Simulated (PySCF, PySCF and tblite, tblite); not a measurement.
**dimethyl-n-propylamine (C₅H₁₃N): a path driven as pyramidal inversion, and NMR exchange**

Aim: the barrier and rate of pyramidal inversion in dimethyl-n-propylamine (C₅H₁₃N) (`CCCN(C)C`), and what it does to NMR lines.

Programs: PySCF 2.14.0 with density-fitted response routines of our own, and tblite 0.8.0. All values are computed, except where a source is named. Atoms count from 0 throughout.

### Step 1. The molecule as given

19 atoms, charge 0, multiplicity 1; geometry from: force field or distance geometry start.

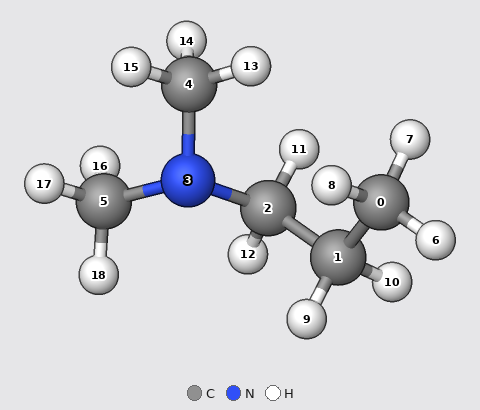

The starting geometry (carbon grey, nitrogen blue, hydrogen white), atoms numbered.

### Step 2. GFN2-xTB relaxation, start minimum

Job settings and geometry (Å):

```
{"job": {"xc": "GFN2-xTB", "basis": "xTB", "kind": "relax"}, "charge": 0, "multiplicity": 1}
C      2.088500     0.948400    -0.462900
C      1.651100    -0.474400    -0.179500
C      0.214900    -0.812500    -0.543600
N     -0.765200    -0.038700     0.246700
C     -1.340500     1.060500    -0.504500
C     -1.846900    -0.913900     0.734800
H      3.153000     1.072700    -0.279200
H      1.894500     1.218000    -1.502900
H      1.559900     1.660100     0.182600
H      1.815600    -0.693800     0.898100
H      2.312900    -1.156900    -0.728900
H      0.046000    -0.667300    -1.622300
H      0.076400    -1.885400    -0.364800
H     -0.559700     1.742300    -0.877800
H     -1.918000     0.719200    -1.374400
H     -2.007200     1.661000     0.134000
H     -2.397800    -1.373900    -0.081600
H     -2.547900    -0.351800     1.356200
H     -1.439200    -1.704400     1.381600
```

The run is started by

```
$ OMP_NUM_THREADS=1 python ens_run.py task.json out
```

This one command runs the whole study; its stages follow in the order run.

The log of the run:

```text
step      E/eV     max force
  0    -550.96113    0.934
  1    -550.99360    0.244
  2    -550.99939    0.219
  3    -551.01107    0.210
  4    -551.01602    0.192
  5    -551.01903    0.094
  6    -551.01993    0.062
  7    -551.02043    0.054
  8    -551.02082    0.069
  9    -551.02130    0.065
 10    -551.02185    0.051
 11    -551.02251    0.055
 12    -551.02332    0.065
 13    -551.02427    0.086
 14    -551.02517    0.075
 15    -551.02584    0.056
 16    -551.02629    0.049
 17    -551.02664    0.045
 18    -551.02698    0.046
 19    -551.02729    0.045
 20    -551.02752    0.037
 21    -551.02771    0.034
 22    -551.02791    0.048
 23    -551.02816    0.048
 24    -551.02842    0.040
 25    -551.02868    0.042
 26    -551.02897    0.047
 27    -551.02935    0.065
 28    -551.02980    0.068
 29    -551.03018    0.044
 30    -551.03042    0.029
 31    -551.03060    0.035
 32    -551.03081    0.039
 33    -551.03112    0.049
 34    -551.03154    0.046
 35    -551.03203    0.050
 36    -551.03258    0.050
 37    -551.03322    0.067
 38    -551.03394    0.071
 39    -551.03467    0.069
 40    -551.03536    0.073
 41    -551.03605    0.067
 42    -551.03680    0.069
 43    -551.03760    0.065
 44    -551.03829    0.056
 45    -551.03879    0.063
 46    -551.03924    0.066
 47    -551.03973    0.063
 48    -551.04005    0.081
 49    -551.04061    0.063
 50    -551.04103    0.058
 51    -551.04147    0.045
 52    -551.04196    0.063
 53    -551.04263    0.057
 54    -551.04317    0.038
 55    -551.04353    0.042
 56    -551.04392    0.057
 57    -551.04411    0.125
 58    -551.04510    0.074
 59    -551.04612    0.063
 60    -551.04815    0.080
 61    -551.04912    0.102
 62    -551.05111    0.135
 63    -551.05236    0.165
 64    -551.05655    0.159
 65    -551.05883    0.127
 66    -551.06267    0.151
 67    -551.06546    0.160
 68    -551.07040    0.185
 69    -551.07447    0.142
 70    -551.07591    0.136
 71    -551.07809    0.092
 72    -551.07997    0.070
 73    -551.08279    0.153
 74    -551.08514    0.169
 75    -551.08732    0.124
 76    -551.08944    0.120
 77    -551.09160    0.094
 78    -551.09285    0.091
 79    -551.09417    0.068
 80    -551.09509    0.081
 81    -551.09606    0.065
 82    -551.09685    0.064
 83    -551.09747    0.069
 84    -551.09788    0.038
 85    -551.09825    0.038
 86    -551.09851    0.039
 87    -551.09893    0.051
 88    -551.09931    0.045
 89    -551.09968    0.044
 90    -551.10000    0.047
 91    -551.10038    0.049
 92    -551.10091    0.050
 93    -551.10169    0.072
 94    -551.10265    0.098
 95    -551.10369    0.102
 96    -551.10460    0.079
 97    -551.10532    0.060
 98    -551.10588    0.054
 99    -551.10632    0.056
100    -551.10666    0.036
101    -551.10697    0.039
102    -551.10724    0.036
103    -551.10750    0.034
104    -551.10772    0.031
105    -551.10788    0.026
106    -551.10800    0.023
107    -551.10811    0.023
108    -551.10826    0.036
109    -551.10846    0.045
110    -551.10868    0.039
111    -551.10885    0.024
112    -551.10895    0.021
113    -551.10904    0.021
114    -551.10912    0.020
115    -551.10921    0.019
116    -551.10928    0.023
117    -551.10935    0.022
118    -551.10944    0.021
119    -551.10955    0.024
120    -551.10971    0.029
121    -551.10988    0.028
122    -551.11014    0.035
123    -551.11048    0.039
124    -551.11089    0.042
125    -551.11127    0.053
126    -551.11156    0.042
127    -551.11177    0.034
128    -551.11190    0.019
129    -551.11197    0.017
130    -551.11201    0.018
131    -551.11204    0.016
132    -551.11207    0.013
133    -551.11210    0.007
134    -551.11211    0.007
135    -551.11212    0.006
136    -551.11213    0.008
137    -551.11214    0.009
138    -551.11215    0.008
139    -551.11217    0.008
140    -551.11218    0.009
141    -551.11219    0.007
142    -551.11220    0.005
143    -551.11220    0.004
144    -551.11220    0.003
145    -551.11220    0.003
```

Gain 0.151 eV; displacement 0.81 Å root mean square.

### Step 3. Relaxed scan, inversion

Job settings and geometry (Å):

```
{"job": {"xc": "GFN2-xTB", "basis": "xTB", "coordinate": [["t", [5, 2, 4, 3], 0.3333333333333333], ["t", [2, 4, 5, 3], 0.3333333333333333], ["t", [4, 5, 2, 3], 0.3333333333333333]], "kind": "drive"}, "charge": 0, "multiplicity": 1}
C      2.169179     0.653101     0.049473
C      1.524063    -0.681274    -0.300537
C      0.154039    -0.483944    -0.950550
N     -0.757673     0.273702    -0.108061
C     -1.849051     0.835861    -0.874439
C     -1.259940    -0.508586     1.001125
H      3.121539     0.499765     0.551697
H      2.342783     1.238258    -0.850662
H      1.510331     1.218045     0.702658
H      1.429729    -1.289674     0.600058
H      2.157865    -1.230041    -1.000928
H      0.295285     0.083526    -1.874232
H     -0.271144    -1.468223    -1.221947
H     -1.447906     1.482843    -1.653438
H     -2.482100     0.067184    -1.347223
H     -2.473082     1.437530    -0.214526
H     -1.837387    -1.388567     0.671349
H     -1.905526     0.118703     1.614605
H     -0.430809    -0.848959     1.616986
```

The log of the run:

```text
point  coordinate     E/eV
  0     25.400     -551.07064
  1     17.600     -550.98305
  2      9.100     -550.89715
  3     -0.100     -550.87664
  4     -8.900     -550.93026
  5    -16.900     -550.99256
  6    -24.300     -551.03611
  7    -30.700     -551.02194
```

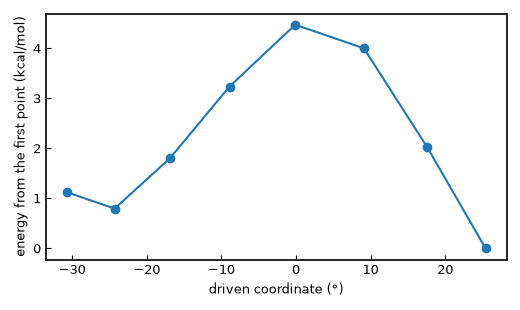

Energy along the scan.

### Step 4. Nudged elastic band, leg 1

Changed since step 3:

```diff
@@ -1,2 +1,2 @@
-{"job": {"xc": "GFN2-xTB", "basis": "xTB", "coordinate": [["t", [5, 2, 4, 3], 0.3333333333333333], ["t", [2, 4, 5, 3], 0.3333333333333333], ["t", [4, 5, 2, 3], 0.3333333333333333]], "kind": "drive"}, "charge": 0, "multiplicity": 1}
+{"job": {"xc": "GFN2-xTB", "basis": "xTB", "kind": "neb"}, "charge": 0, "multiplicity": 1}
 C      2.169179     0.653101     0.049473
```

The log of the run:

```text
image   E - E0 / eV
  0       0.0000
  1       0.0230
  2       0.0733
  3       0.2351
  4       0.0921
  5       0.0661
  6       0.0592
```

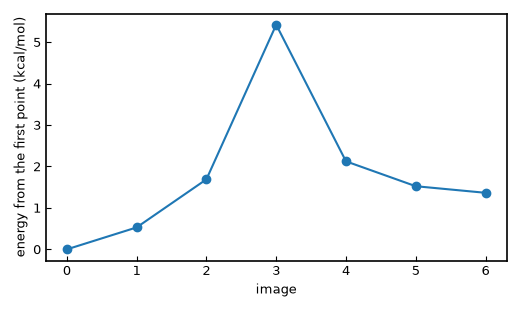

Energy along the band.

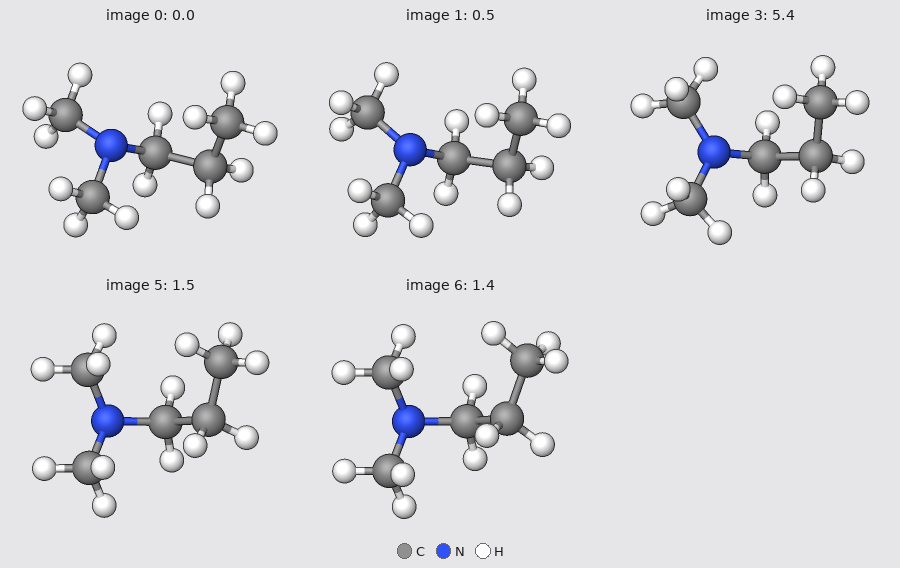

Images along the band, with energies in kcal/mol.

### Step 5. Saddle search, leg 1

Job settings and geometry (Å):

```
{"job": {"xc": "GFN2-xTB", "basis": "xTB", "kind": "saddle"}, "charge": 0, "multiplicity": 1}
C      1.909876     0.909872     0.039997
C      1.560259    -0.570991    -0.019790
C      0.214198    -0.818647    -0.727277
N     -0.891473    -0.198821    -0.063234
C     -1.492196     1.010403    -0.536031
C     -1.501728    -0.820501     1.071921
H      2.869205     1.057258     0.530914
H      1.967536     1.330904    -0.961632
H      1.151114     1.452592     0.597650
H      1.504433    -0.968433     0.995541
H      2.341973    -1.116231    -0.552692
H      0.275284    -0.432226    -1.748762
H      0.050568    -1.903401    -0.795990
H     -0.939474     1.389699    -1.391700
H     -2.538814     0.855215    -0.839827
H     -1.487216     1.783667     0.245249
H     -2.495374    -1.234803     0.836851
H     -1.626720    -0.095586     1.885043
H     -0.871450    -1.629969     1.433768
```

The log of the run:

```text
step      E/eV     max force
  0    -550.87715   0.0539
  1    -550.87928   0.1136
  2    -550.87762   0.0355
  3    -550.87941   0.0503
  4    -550.88043   0.0955
  5    -550.88011   0.0158
  6    -550.88079   0.0172
  7    -550.88141   0.0290
  8    -550.88193   0.0266
  9    -550.88235   0.0531
 10    -550.88224   0.0064
 11    -550.88246   0.0067
 12    -550.88260   0.0141
 13    -550.88267   0.0107
 14    -550.88268   0.0037
lowest wavenumbers (cm-1): -249.5 56.2 103.0 121.9 147.3 206.0
```

Point group C1; 1 imaginary mode, 250i cm⁻¹, carried by N3. Steps downhill from it reached both ends.

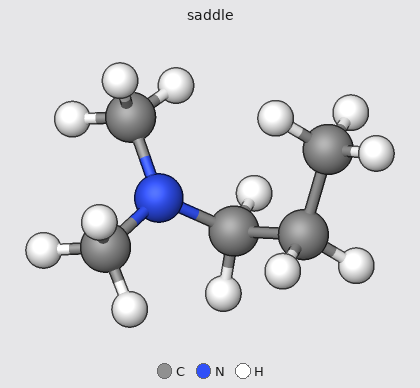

The saddle point.

### Step 6. Shieldings, start: PBE0/pcSseg-1 in chloroform

Job settings and geometry (Å):

```
{"job": {"kind": "nmr", "xc": "PBE0", "basis": "pcSseg-1", "solvent": "chloroform", "pop": false}, "charge": 0, "multiplicity": 1}
C      2.169179     0.653101     0.049473
C      1.524063    -0.681274    -0.300537
C      0.154039    -0.483944    -0.950550
N     -0.757673     0.273702    -0.108061
C     -1.849051     0.835861    -0.874439
C     -1.259940    -0.508586     1.001125
H      3.121539     0.499765     0.551697
H      2.342783     1.238258    -0.850662
H      1.510331     1.218045     0.702658
H      1.429729    -1.289674     0.600058
H      2.157865    -1.230041    -1.000928
H      0.295285     0.083526    -1.874232
H     -0.271144    -1.468223    -1.221947
H     -1.447906     1.482843    -1.653438
H     -2.482100     0.067184    -1.347223
H     -2.473082     1.437530    -0.214526
H     -1.837387    -1.388567     0.671349
H     -1.905526     0.118703     1.614605
H     -0.430809    -0.848959     1.616986
```

The log of the run:

```text
coarse grid: 14552 points
cycle   1  E = -252.6777301746  dE =  4.110e-01  |g| = 3.871e-01  |ddm| = 3.544e+00
cycle   2  E = -252.6733743414  dE =  4.356e-03  |g| = 4.211e-01  |ddm| = 7.814e-01
cycle   3  E = -252.7194051982  dE = -4.603e-02  |g| = 4.415e-02  |ddm| = 4.167e-01
cycle   4  E = -252.7196756289  dE = -2.704e-04  |g| = 2.430e-02  |ddm| = 4.727e-02
cycle   5  E = -252.7197899433  dE = -1.143e-04  |g| = 4.423e-03  |ddm| = 2.140e-02
cycle   6  E = -252.7197937407  dE = -3.797e-06  |g| = 1.003e-03  |ddm| = 4.231e-03
final grid: 136872 points
cycle   7  E = -252.7548876659  dE = -3.932e-05  |g| = 9.173e-03  |ddm| = 2.523e-02
cycle   8  E = -252.7548817016  dE =  5.964e-06  |g| = 1.040e-02  |ddm| = 1.715e-02
cycle   9  E = -252.7549096753  dE = -2.797e-05  |g| = 6.712e-04  |ddm| = 9.263e-03
cycle  10  E = -252.7549097590  dE = -8.363e-08  |g| = 2.247e-04  |ddm| = 6.705e-04
cycle  11  E = -252.7549097686  dE = -9.606e-09  |g| = 3.996e-05  |ddm| = 1.850e-04
cycle  12  E = -252.7549097689  dE = -2.970e-10  |g| = 1.755e-05  |ddm| = 5.093e-05
converged SCF energy = -252.7549097689

GIAO shielding tensors (ppm)
atom      isotropic    diamagn.    paramagn.     s11        s22        s33       span
  0 C      174.050     247.731     -73.681    160.212    174.386    187.551     27.339
  1 C      163.117     248.062     -84.946    151.104    165.012    173.234     22.130
  2 C      124.465     248.803    -124.338    100.168    116.032    157.195     57.027
  3 N      229.828     322.435     -92.607    193.093    240.348    256.043     62.950
  4 C      137.033     246.389    -109.356    108.311    116.707    186.080     77.769
  5 C      144.241     248.363    -104.122    111.427    134.757    186.540     75.113
  6 H       30.801      28.746       2.054     26.149     27.927     38.326     12.177
  7 H       31.169      30.228       0.941     27.086     28.756     37.666     10.580
  8 H       30.098      31.589      -1.491     24.485     31.326     34.483      9.998
  9 H       30.095      32.249      -2.154     25.673     29.643     34.968      9.295
 10 H       30.417      30.517      -0.099     25.340     28.619     37.292     11.952
 11 H       29.421      33.319      -3.898     24.554     29.555     34.154      9.601
 12 H       29.594      32.277      -2.683     25.473     29.358     33.951      8.478
 13 H       29.245      30.554      -1.309     24.624     27.132     35.979     11.355
 14 H       29.669      29.548       0.121     26.345     26.824     35.838      9.492
 15 H       29.193      30.013      -0.820     25.026     26.342     36.212     11.186
 16 H       30.305      30.752      -0.447     27.110     27.258     36.546      9.436
 17 H       29.441      30.970      -1.529     25.206     26.807     36.309     11.103
 18 H       29.022      32.079      -3.057     23.701     28.399     34.967     11.266
```

Run time: 25 s. Hardware: 1 thread of Intel Xeon Platinum 8375C at 2.90GHz, shared host; peak memory 0.98 GiB.

This run: HOMO -6.08 eV, LUMO 1.57 eV; dipole 0.80 D.

### Step 7. Shieldings, saddle of leg 1: PBE0/pcSseg-1 in chloroform

Job settings and geometry (Å):

```
{"job": {"kind": "nmr", "xc": "PBE0", "basis": "pcSseg-1", "solvent": "chloroform", "pop": false}, "charge": 0, "multiplicity": 1}
C      1.931750     0.915944     0.046082
C      1.562927    -0.560574     0.002999
C      0.226391    -0.798265    -0.725353
N     -0.895542    -0.198737    -0.071169
C     -1.536159     0.982342    -0.559496
C     -1.482422    -0.815267     1.079136
H      2.867297     1.063334     0.581295
H      2.046615     1.310572    -0.961539
H      1.152894     1.481576     0.550393
H      1.482860    -0.944474     1.021718
H      2.345988    -1.124227    -0.508830
H      0.299035    -0.391808    -1.737646
H      0.068893    -1.883403    -0.815189
H     -1.004520     1.363925    -1.427658
H     -2.578731     0.781339    -0.852132
H     -1.555423     1.771875     0.204819
H     -2.552857    -1.008106     0.918853
H     -1.388996    -0.181958     1.973280
H     -0.990001    -1.764088     1.280437
```

The log of the run:

```text
coarse grid: 14552 points
cycle   1  E = -252.6670140142  dE =  4.441e-01  |g| = 3.888e-01  |ddm| = 3.571e+00
cycle   2  E = -252.6579211277  dE =  9.093e-03  |g| = 4.474e-01  |ddm| = 8.378e-01
cycle   3  E = -252.7093608366  dE = -5.144e-02  |g| = 4.135e-02  |ddm| = 4.695e-01
cycle   4  E = -252.7095744627  dE = -2.136e-04  |g| = 2.525e-02  |ddm| = 5.011e-02
cycle   5  E = -252.7096988911  dE = -1.244e-04  |g| = 3.514e-03  |ddm| = 2.244e-02
cycle   6  E = -252.7097012282  dE = -2.337e-06  |g| = 9.935e-04  |ddm| = 3.384e-03
final grid: 136872 points
cycle   7  E = -252.7449865233  dE = -3.917e-05  |g| = 8.787e-03  |ddm| = 2.595e-02
cycle   8  E = -252.7449803172  dE =  6.206e-06  |g| = 1.013e-02  |ddm| = 1.758e-02
cycle   9  E = -252.7450067100  dE = -2.639e-05  |g| = 7.348e-04  |ddm| = 9.618e-03
cycle  10  E = -252.7450068094  dE = -9.944e-08  |g| = 2.008e-04  |ddm| = 7.214e-04
cycle  11  E = -252.7450068168  dE = -7.407e-09  |g| = 4.265e-05  |ddm| = 1.724e-04
cycle  12  E = -252.7450068172  dE = -3.679e-10  |g| = 1.503e-05  |ddm| = 5.277e-05
converged SCF energy = -252.7450068172

GIAO shielding tensors (ppm)
atom      isotropic    diamagn.    paramagn.     s11        s22        s33       span
  0 C      173.381     248.404     -75.023    160.241    173.772    186.131     25.891
  1 C      157.869     249.291     -91.422    145.095    157.279    171.233     26.138
  2 C      124.158     245.119    -120.961    106.540    109.193    156.740     50.199
  3 N      263.300     331.054     -67.754    187.715    292.340    309.845    122.130
  4 C      140.820     245.273    -104.453    115.183    120.782    186.496     71.313
  5 C      146.304     245.226     -98.922    122.044    128.527    188.341     66.297
  6 H       30.672      28.986       1.686     26.029     27.851     38.137     12.108
  7 H       31.131      30.706       0.425     27.346     28.743     37.304      9.957
  8 H       30.658      32.292      -1.633     26.329     31.031     34.615      8.286
  9 H       30.375      32.598      -2.223     26.276     29.962     34.888      8.612
 10 H       30.702      31.158      -0.456     25.764     28.886     37.457     11.692
 11 H       29.273      32.290      -3.017     24.393     29.407     34.019      9.626
 12 H       28.464      31.403      -2.939     22.771     28.831     33.789     11.017
 13 H       29.081      31.132      -2.051     25.097     27.587     34.559      9.462
 14 H       28.818      29.212      -0.394     23.728     26.438     36.289     12.561
 15 H       28.757      30.441      -1.684     23.768     26.897     35.606     11.838
 16 H       29.062      29.129      -0.067     24.433     26.404     36.349     11.917
 17 H       28.974      30.394      -1.420     23.658     27.230     36.035     12.378
 18 H       29.177      30.747      -1.570     25.037     27.325     35.171     10.134
```

It took 36 s on 1 thread of Intel Xeon Platinum 8375C at 2.90GHz, shared host; peak memory 0.99 GiB.

Key values: HOMO -5.19 eV, LUMO 1.48 eV; dipole 0.16 D.

The fields below are evaluated on a grid from the run's orbitals.

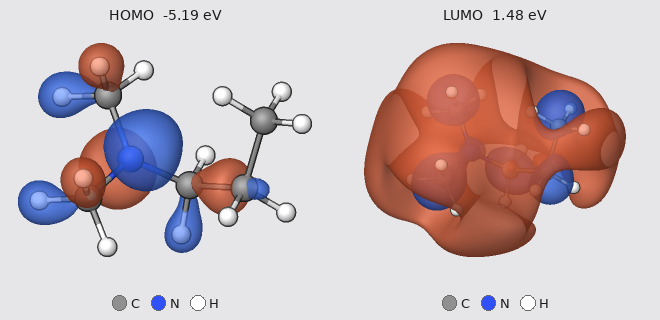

PBE0/pcSseg-1 orbitals near the gap, drawn at the value that encloses 70 % of each; the two colours are the two signs.

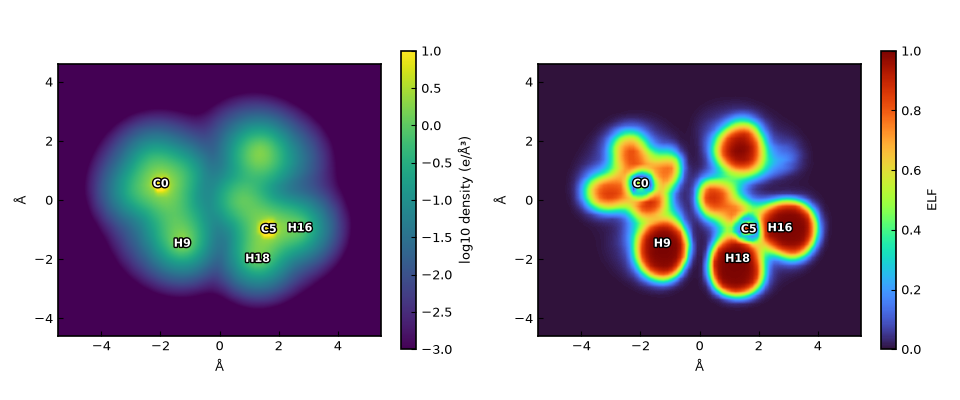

Density (left) and ELF (right) in a plane through or near 5 of the atoms.

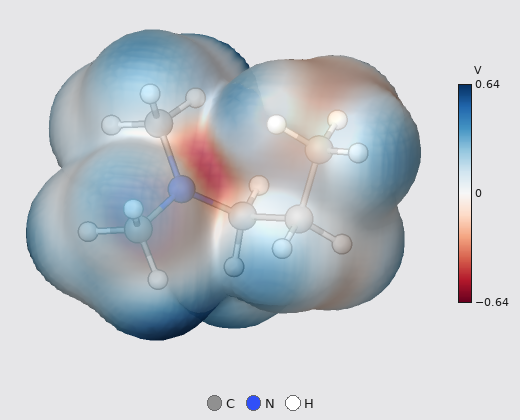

Electrostatic potential on the surface of density 0.002 e/bohr³; red is low, blue high. It runs from -0.64 V near N3 to 0.64 V near H13.

(Part 1 of 2 ends here.)
